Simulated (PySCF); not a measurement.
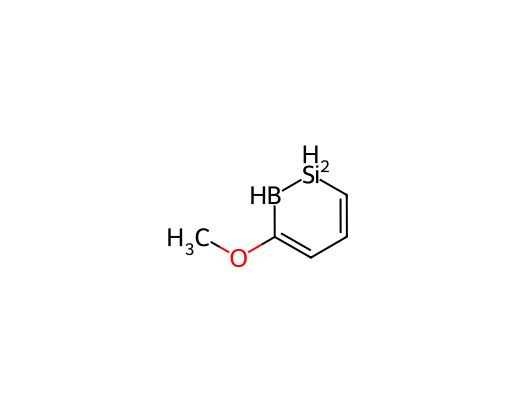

The computed structure is the end point of a GFN2-xTB optimisation. No frequency run is at hand to confirm it as a minimum. Level of theory: PBE0/def2-SVPD, gas phase (PySCF 2.14.0). Excitations: vertical, linear response.

Question: Give the brightest of the 8 lowest singlets at this level.

Answer: 5.58 eV.

Question: Estimate the HOMO–LUMO gap.

Answer: 3.62 eV.

Question: Estimate the mean static polarisability.

Answer: 108.7 bohr³.

Question: Estimate the lowest vertical singlet excitation.

Answer: 2.83 eV.

The geometry is semi-empirical. Around B, Si such bond lengths and angles can be off by a tenth of an ångström or more and by several degrees, and values that hang on the shape move with them.

The TDDFT PBE0/def2-SVPD run behind this (17 atoms in its input) needed 42 s (wall time) on one thread of Arm Neoverse V2, with a peak memory of 0.88 GiB. The host was shared with other jobs.
